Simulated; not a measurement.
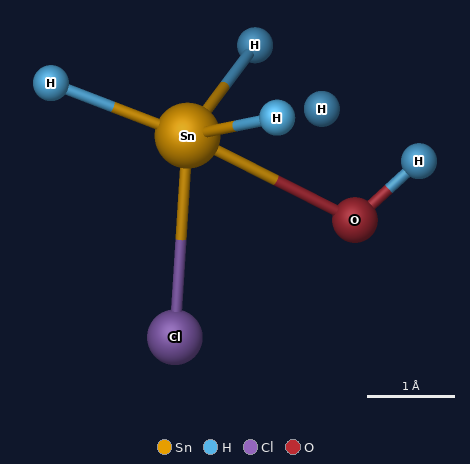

The starting structure (ball-and-stick view, seen at a tilt). Sticks mark near contacts. Bond lengths as drawn: Cl–Sn 2.41 Å, H–O 1.01 Å, H–Sn 1.74 to 2.09 Å and O–Sn 2.26 Å.

Geometry relaxation, with input and output: SnH5ClO (part 1 of 2)

- system: SnH5ClO
- method: RKS PBE0/def2-mTZVP

The input holds or restrains some coordinates. It belongs to a series of runs on one base structure; here: pulled along the bonds that form and break, towards end B.

Input file:
```yaml
crystal:
  periodic: [false, false, false]
  atoms:
    - { symbol: Sn, position_ang: [0.0, 0.0, 0.0] }
    - { symbol: H, position_ang: [0.0, 0.0, 2.09] }
    - { symbol: H, position_ang: [1.6408, 0.0, -0.5794] }
    - { symbol: Cl, position_ang: [-1.1351, 1.9666, -0.8025] }
    - { symbol: H, position_ang: [-0.8195, -1.4198, -0.5794] }
    - { symbol: O, position_ang: [0.8472, 1.9703, 0.7126] }
    - { symbol: H, position_ang: [1.6383, 1.7984, 1.3166] }
    - { symbol: H, position_ang: [0.4203, 0.9774, 1.9402] }
basis:
  gaussian: { orbitals: def2-mTZVP }
hamiltonian:
  xc: pbe0
relax:
  f_tol: 0.15
  max_steps: 25
  restrain:
    - { distance: [0, 5], at: 1.96, k: 30.0 }
    - { distance: [7, 1], at: 0.66, k: 30.0 }
    - { distance: [0, 1], at: 2.94, k: 30.0 }
    - { distance: [7, 5], at: 2.21, k: 30.0 }
output:
  orbitals: {}
```

Run as:
```bash
dft run input.yaml --threads 2 --pin off --max-ram 3072MiB --backend cpu --events-out ev --progress --plain --runs-dir out
```

Output:
```
The last accepted step is kept in [file] (removed where the run ends without a failure and the disk answers)
Engine: dft, aarch64-unknown-linux-gnu
Functional definition: PBE0
  parameter a = 0.25
  parameter kappa = 0.804
  parameter beta = 0.06672455060314922
  exchange = (1 - a)*pbe_x(kappa = kappa, mu = beta*pi^2/3) + a*exact_x
  correlation = pbe_c(beta = beta)
1101 factors; integrals over basis functions are off by at most 6.5e-4 eV
mean field evaluation 1: about -20466.3370 eV, gradient 6.2e1 eV
mean field evaluation 2: about -20369.5386 eV, gradient 1.8e2 eV
mean field evaluation 4: about -20473.5483 eV, gradient 1.1e1 eV
mean field evaluation 8: about -20473.8844 eV, gradient 3.2e-1 eV
mean field evaluation 16: about -20473.8847 eV, gradient 3.4e-5 eV
mean field -20473.88468312 eV, -752.4013844073 hartree, gradient 3.3e-5 eV, S^2 0.000000; 0 other end points of the search recorded, 0 dependent functions left out
the calculation of the forces begins
reference -20473.88471763 eV, -752.4013856756 hartree; 26, 26 occupied and 71, 71 virtual orbitals, 1101 factors
relax step   1: F+E_penalty+E_count = -20473.88468312 eV  Δ(F+E_penalty+E_count) = +0.000e0 eV  max|allowed force component| = 4.234e0 eV/Å  E_restraint = 19.71337107 eV  max|allowed force component, restraints' pulls added| = 2.379e1 eV/Å  Δτ_max = 0.0000 Å  (28 SCF iters, accepted)
  distance Sn 0 - O 5 = 2.2600 Å
  distance H 7 - H 1 = 1.0744 Å
  distance Sn 0 - H 1 = 2.0900 Å
  distance H 7 - O 5 = 1.6356 Å
these checks for a lower state are left out or cut short: starts, cluster_reference, orbital_swaps, neighbouring_geometries, increment
1101 factors; integrals over basis functions are off by at most 8.5e-4 eV
mean field -20474.56165762 eV, -752.4262627613 hartree, gradient 1.7e-5 eV, S^2 0.000000; 0 other end points of the search recorded, 0 dependent functions left out
[... from here on the field's lines of each further geometry are left out, up to the last ...]
relax step   2: F+E_penalty+E_count = -20474.56165762 eV  Δ(F+E_penalty+E_count) = -6.770e-1 eV  max|allowed force component| = 2.551e0 eV/Å  E_restraint = 7.20125741 eV  max|allowed force component, restraints' pulls added| = 1.363e1 eV/Å  Δτ_max = 0.1950 Å  (36 SCF iters, accepted)
relax step   3: F+E_penalty+E_count = -20475.10475726 eV  Δ(F+E_penalty+E_count) = -5.431e-1 eV  max|allowed force component| = 2.429e0 eV/Å  E_restraint = 1.23367987 eV  max|allowed force component, restraints' pulls added| = 7.327e0 eV/Å  Δτ_max = 0.1946 Å  (36 SCF iters, accepted)
relax step   4: F+E_penalty+E_count = -20476.03151796 eV  Δ(F+E_penalty+E_count) = -9.268e-1 eV  max|allowed force component| = 2.294e0 eV/Å  E_restraint = 0.06062977 eV  max|allowed force component, restraints' pulls added| = 1.679e0 eV/Å  Δτ_max = 0.1947 Å  (30 SCF iters, accepted)
relax step   5: F+E_penalty+E_count = -20476.64163162 eV  Δ(F+E_penalty+E_count) = -6.101e-1 eV  max|allowed force component| = 1.779e0 eV/Å  E_restraint = 0.03590297 eV  max|allowed force component, restraints' pulls added| = 5.674e-1 eV/Å  Δτ_max = 0.1948 Å  (30 SCF iters, accepted)
relax step   6: F+E_penalty+E_count = -20477.02666269 eV  Δ(F+E_penalty+E_count) = -3.850e-1 eV  max|allowed force component| = 1.106e0 eV/Å  E_restraint = 0.06224590 eV  max|allowed force component, restraints' pulls added| = 8.887e-1 eV/Å  Δτ_max = 0.1942 Å  (29 SCF iters, accepted)
relax step   7: F+E_penalty+E_count = -20477.27658599 eV  Δ(F+E_penalty+E_count) = -2.499e-1 eV  max|allowed force component| = 1.136e0 eV/Å  E_restraint = 0.05713319 eV  max|allowed force component, restraints' pulls added| = 7.390e-1 eV/Å  Δτ_max = 0.1972 Å  (29 SCF iters, accepted)
relax step   8: F+E_penalty+E_count = -20477.40567582 eV  Δ(F+E_penalty+E_count) = -1.291e-1 eV  max|allowed force component| = 1.399e0 eV/Å  E_restraint = 0.04461555 eV  max|allowed force component, restraints' pulls added| = 2.306e-1 eV/Å  Δτ_max = 0.1981 Å  (29 SCF iters, accepted)
relax step   9: F+E_penalty+E_count = -20477.44207403 eV  Δ(F+E_penalty+E_count) = -3.640e-2 eV  max|allowed force component| = 1.510e0 eV/Å  E_restraint = 0.03871997 eV  max|allowed force component, restraints' pulls added| = 7.925e-1 eV/Å  Δτ_max = 0.1900 Å  (29 SCF iters, accepted)
relax step  10: F+E_penalty+E_count = -20477.46386212 eV  Δ(F+E_penalty+E_count) = -2.179e-2 eV  max|allowed force component| = 1.567e0 eV/Å  E_restraint = 0.03365706 eV  max|allowed force component, restraints' pulls added| = 2.010e-1 eV/Å  Δτ_max = 0.1227 Å  (29 SCF iters, accepted)
relax step  11: F+E_penalty+E_count = -20477.49822440 eV  Δ(F+E_penalty+E_count) = -3.436e-2 eV  max|allowed force component| = 1.359e0 eV/Å  E_restraint = 0.03687594 eV  max|allowed force component, restraints' pulls added| = 1.435e-1 eV/Å  Δτ_max = 0.1771 Å  (29 SCF iters, accepted)
relax step  12: F+E_penalty+E_count = -20477.47551740 eV  Δ(F+E_penalty+E_count) = +2.271e-2 eV  max|allowed force component| = 1.799e0 eV/Å  E_restraint = 0.15771456 eV  max|allowed force component, restraints' pulls added| = 2.668e0 eV/Å  Δτ_max = 0.1946 Å  (29 SCF iters, rejected (line search))
relax step  13: F+E_penalty+E_count = -20477.51496804 eV  Δ(F+E_penalty+E_count) = -1.674e-2 eV  max|allowed force component| = 1.035e0 eV/Å  E_restraint = 0.04636663 eV  max|allowed force component, restraints' pulls added| = 7.074e-1 eV/Å  Δτ_max = 0.0949 Å  (29 SCF iters, accepted)
the calculation of the forces begins
reference -20477.52498850 eV, -752.5351631623 hartree; 26, 26 occupied and 71, 71 virtual orbitals, 1101 factors
relax step  14: F+E_penalty+E_count = -20477.52495312 eV  Δ(F+E_penalty+E_count) = -9.985e-3 eV  max|allowed force component| = 1.195e0 eV/Å  E_restraint = 0.03825691 eV  max|allowed force component, restraints' pulls added| = 1.499e-1 eV/Å  Δτ_max = 0.1000 Å  (30 SCF iters, accepted)
  distance Sn 0 - O 5 = 1.9638 Å
  distance H 7 - H 1 = 0.7091 Å
  distance Sn 0 - H 1 = 2.9502 Å
  distance H 7 - O 5 = 2.2148 Å
1101 factors; integrals over basis functions are off by at most 1.9e-3 eV
mean field evaluation 128: about -20477.5250 eV, gradient 3.4e-5 eV
```

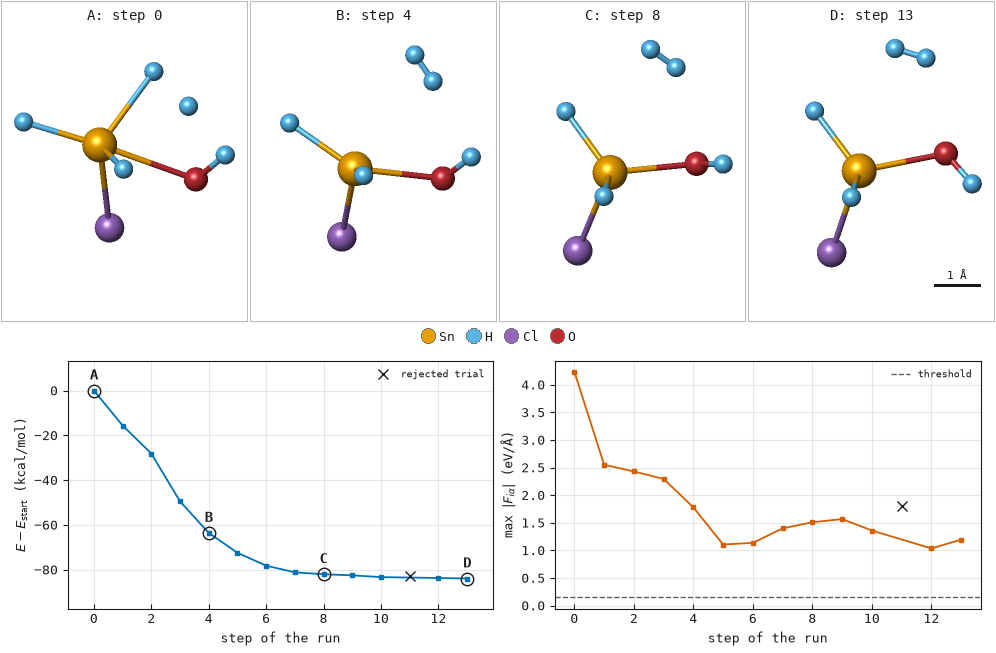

Frames of the restrained relaxation (ball-and-stick view, seen at a tilt) above the curves, on which the letters mark them (the first geometry is step 0 here and step 1 in the log).

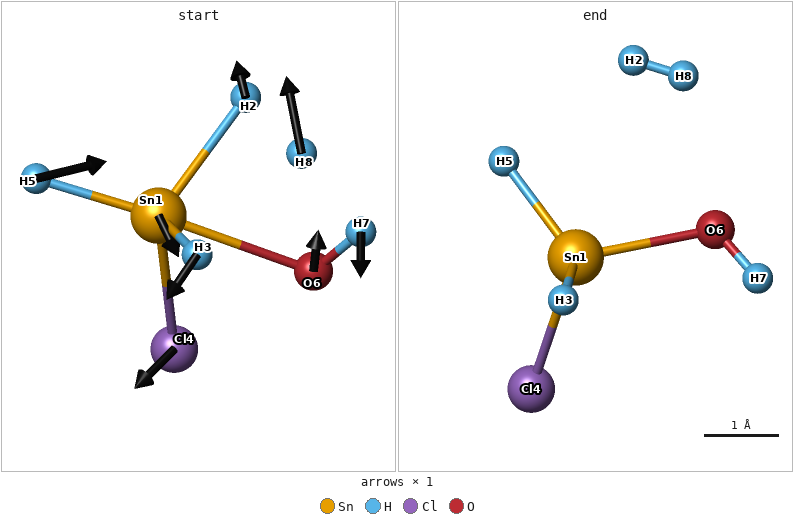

Before (left) and after (right) the restrained relaxation, at one scale (ball-and-stick view, seen at a tilt). The black arrows give the displacements, at true length. Over 13 geometry steps the energy falls by 83.9 kcal/mol. The largest force component goes from 4.2 to 1.2 eV/Å. The line search rejected the trial step at point 11 (counted from 0) and went back. H8 moves most after the best rigid fit: 1.09 Å. By element the largest moves are H 1.09 Å, Cl 0.83 Å, Sn 0.65 Å, O 0.58 Å. Distances before and after: Sn1–H2 2.090 → 2.950 Å, H2–H8 1.074 → 0.709 Å, Sn1–O6 2.260 → 1.964 Å, Sn1–Cl4 2.408 → 2.348 Å. New bonds form: H2–H8 (1.07 → 0.71 Å). Among the angles that change: H5–Sn1–O6 173.5° → 111.0°, Cl4–Sn1–O6 64.5° → 106.7°, H3–Sn1–O6 75.6° → 109.1°. (Atoms are counted from 1 in the order of the input.)

```
mean field -20477.52495312 eV, -752.5351618621 hartree, gradient 1.7e-5 eV, S^2 0.000000; 1 other end points of the search recorded, 0 dependent functions left out
the calculation of the forces begins
reference -20477.52498850 eV, -752.5351631623 hartree; 26, 26 occupied and 71, 71 virtual orbitals, 1101 factors
Total energy: -20477.52498850 eV, -752.5351631623 hartree
Atom 0 at     0.287482     0.449590    -0.318796 Å, force    -0.005774    -0.042626    -0.369436 eV/Å
Atom 1 at    -0.259874    -0.249479     2.494604 Å, force    -0.837159    -1.194711    -0.111569 eV/Å
Atom 2 at     1.575271    -0.030191    -1.332498 Å, force    -0.001055     0.000495     0.005643 eV/Å
Atom 3 at    -1.109137     1.793407    -1.644753 Å, force     0.007217     0.019379    -0.003076 eV/Å
Atom 4 at    -0.698642    -0.772860     0.313559 Å, force     0.009823     0.018414     0.004007 eV/Å
Atom 5 at     0.988065     1.600132     1.110228 Å, force     0.247357     0.208451    -0.085993 eV/Å
Atom 6 at     1.680082     2.192509     0.783719 Å, force    -0.140837    -0.049186     0.058183 eV/Å
Atom 7 at     0.128752     0.309792     2.692036 Å, force     0.720429     1.039784     0.502243 eV/Å
Dipole moment:     0.413812    -0.330891     0.019802 e Å
```

Trajectory as extended XYZ (Å, eV, eV/Å), 14 frames, from step=1 to step=14:
```
8
Properties=species:S:1:pos:R:3:forces:R:3 step=1 energy=-20473.88468
Sn    0.0000    0.0000    0.0000    1.1466   2.2236  -1.1263
H     0.0000    0.0000    2.0900    0.4463   0.9962  -0.3705
H     1.6408    0.0000   -0.5794   -0.3480  -0.7296  -0.0067
Cl   -1.1351    1.9666   -0.8025   -1.1581  -1.1668  -0.7231
H    -0.8195   -1.4198   -0.5794   -0.2406   0.1968   0.6811
O     0.8472    1.9703    0.7126    1.5431  -1.7307   4.2344
H     1.6383    1.7984    1.3166   -0.3812   0.6941  -1.5304
H     0.4203    0.9774    1.9402   -1.0081  -0.4836  -1.1584
```

Run time: a run of the PBE0/def2-mTZVP relaxation behind this (8 atoms in its input) took 35 s (wall time) on 2 threads of Arm Neoverse V2, with a peak memory of 0.2 GiB. The host was shared, and the program was a development build.
